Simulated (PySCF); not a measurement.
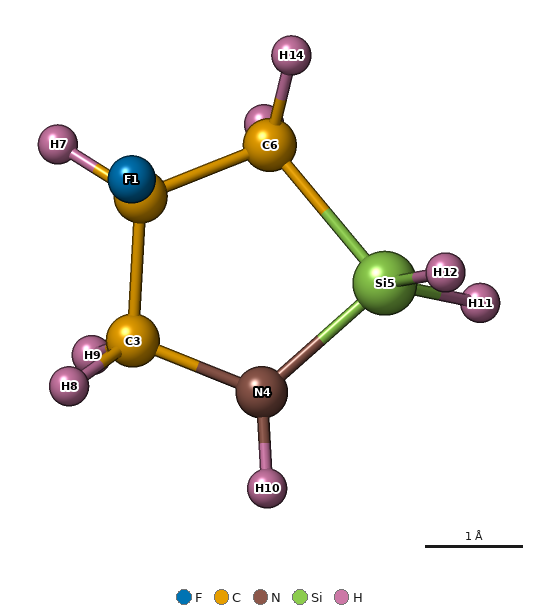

The structure (ball-and-stick view, seen on its broad side; atoms are numbered from 1 in the order of the input).

NMR shielding calculation, with input and output: C₃H₈FNSi

C₃H₈FNSi, computed with common gauge origin PBE0/pcSseg-1 NMR shielding, non-relativistic, gas phase (PySCF 2.14.0).

Some settings of this run were made unusual or wrong on purpose. The geometry comes from this level: GFN2-xTB. Figures and captions count atoms from 1; the log counts them from 0 in places.

The input
```
{"job": {"kind": "nmr", "xc": "PBE0", "basis": "pcSseg-1", "pop": false, "gauge": [2, 0, 0], "scf": {"max_cycle": 88}}, "charge": 0, "multiplicity": 1}
F     -1.281209     0.215334     1.616696
C     -1.171923     0.156384     0.235255
C     -0.582384    -1.201960    -0.140892
N      0.857386    -1.079877    -0.117611
Si     1.492086     0.501808     0.038587
C     -0.234205     1.257467    -0.228710
H     -2.198031     0.266668    -0.138237
H     -0.930624    -1.954821     0.574525
H     -0.933491    -1.487813    -1.142173
H      1.359770    -1.948390    -0.079620
H      2.426000     0.810820    -1.046008
H      2.053947     0.830508     1.351886
H     -0.425050     1.467332    -1.278920
H     -0.432949     2.166067     0.333057
```

The first line tells a small driver script what to run in PySCF; the rest is the geometry in Å.

Run as:
```bash
OMP_NUM_THREADS=1 python <driver script> task.json out
```

Log
```
final grid: 111128 points
cycle   1  E = -562.7058149041  dE =  6.936e-01  |g| = 5.929e-01  |ddm| = 3.294e+00
cycle   2  E = -562.6572351802  dE =  4.858e-02  |g| = 8.089e-01  |ddm| = 1.102e+00
cycle   3  E = -562.7728686397  dE = -1.156e-01  |g| = 5.699e-02  |ddm| = 6.744e-01
cycle   4  E = -562.7733212030  dE = -4.526e-04  |g| = 2.969e-02  |ddm| = 6.654e-02
cycle   5  E = -562.7735250097  dE = -2.038e-04  |g| = 4.781e-03  |ddm| = 2.765e-02
cycle   6  E = -562.7735298508  dE = -4.841e-06  |g| = 1.214e-03  |ddm| = 4.837e-03
cycle   7  E = -562.7735301162  dE = -2.654e-07  |g| = 3.798e-04  |ddm| = 1.237e-03
cycle   8  E = -562.7735301409  dE = -2.475e-08  |g| = 7.754e-05  |ddm| = 3.331e-04
cycle   9  E = -562.7735301422  dE = -1.285e-09  |g| = 2.304e-05  |ddm| = 1.075e-04
cycle  10  E = -562.7735301423  dE = -1.189e-10  |g| = 3.805e-06  |ddm| = 2.098e-05
converged SCF energy = -562.7735301423

GIAO shielding tensors (ppm)
atom      isotropic    diamagn.    paramagn.     s11        s22        s33       span
  0 F      340.960     462.228    -121.268    290.415    340.938    391.527    101.112
  1 C      105.030     367.253    -262.223     79.239    101.568    134.283     55.044
  2 C      141.328     350.429    -209.100    120.971    129.807    173.206     52.235
  3 N      278.261     524.784    -246.522    248.905    255.007    330.872     81.967
  4 Si     408.420    1054.744    -646.324    374.178    380.684    470.398     96.220
  5 C      181.188     392.370    -211.182    164.744    179.227    199.593     34.850
  6 H       -0.687    -154.901     154.213    -30.419    -23.135     51.491     81.910
  7 H       19.461     -37.343      56.804     -7.565      5.244     60.703     68.268
  8 H       21.147     -22.368      43.516     -4.120      5.855     61.706     65.826
  9 H       46.727      88.193     -41.466     26.493     43.700     69.988     43.495
 10 H       48.700     115.776     -67.076     24.903     52.200     68.996     44.094
 11 H       44.290     112.644     -68.354     21.319     42.136     69.416     48.097
 12 H       27.698      23.136       4.562      1.976     15.305     65.814     63.838
 13 H       22.800      -3.443      26.244     -5.229      9.910     63.720     68.949
```

Outcome

| quantity | value |
| --- | --- |
| outcome | converged |
| total energy | −562.773530 hartree |
| HOMO | −6.62 eV |
| LUMO | 0.75 eV |
| dipole moment | 1.75 D |
| isotropic shielding, F | 341.0 ppm |
| isotropic shielding, C | 105.0 to 181.2 ppm |
| isotropic shielding, N | 278.3 ppm |
| isotropic shielding, Si | 408.4 ppm |
| isotropic shielding, H | −0.7 to 48.7 ppm |
| hardware | 1 CPU thread, shared host |
| wall time | 12 s |
| peak memory | 0.67 GiB |

Diagnosis

Some settings of this run were drawn to be unusual or wrong; see gauge = [2, 0, 0]. It converged; results that depend on the unusual settings are not reference values.

Hardware used: one thread of AMD EPYC 7B13. The machine was shared with other jobs.
